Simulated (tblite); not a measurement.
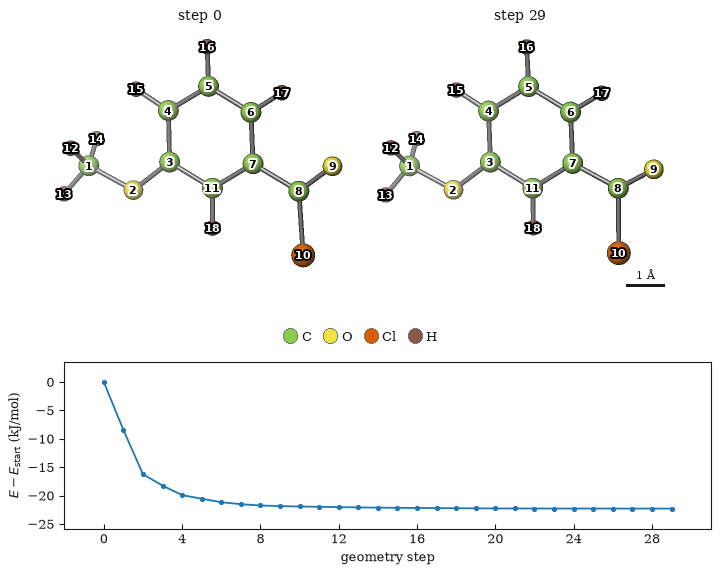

First and last geometry of a relaxation of C8H7ClO2, with the history of the run. Style: ball-and-stick. Shown from a free direction.

Method: GFN2-xTB geometry optimisation, gas phase in tblite 0.8.0. 

Question: Read the history and describe the run.

Answer: It converged. The largest move after the best rigid fit is that of Cl10, 0.14 Å. By element the largest moves are Cl 0.14 Å, O 0.09 Å, C 0.08 Å, H 0.06 Å. Near-neighbour distances that change, for instance: C8–O9 1.235 → 1.190 Å, C7–C8 1.499 → 1.464 Å, C8–Cl10 1.749 → 1.774 Å, C1–O2 1.430 → 1.409 Å. Bond angles that change, for instance: C7–C8–O9 116.6° → 127.0°, C7–C8–Cl10 120.8° → 114.5°, O9–C8–Cl10 122.6° → 118.5°. The energy falls by 22.3 kJ/mol in 29 geometry steps. Cost: 0.27 s on 1 thread of Arm Neoverse V1, with other jobs on the host.
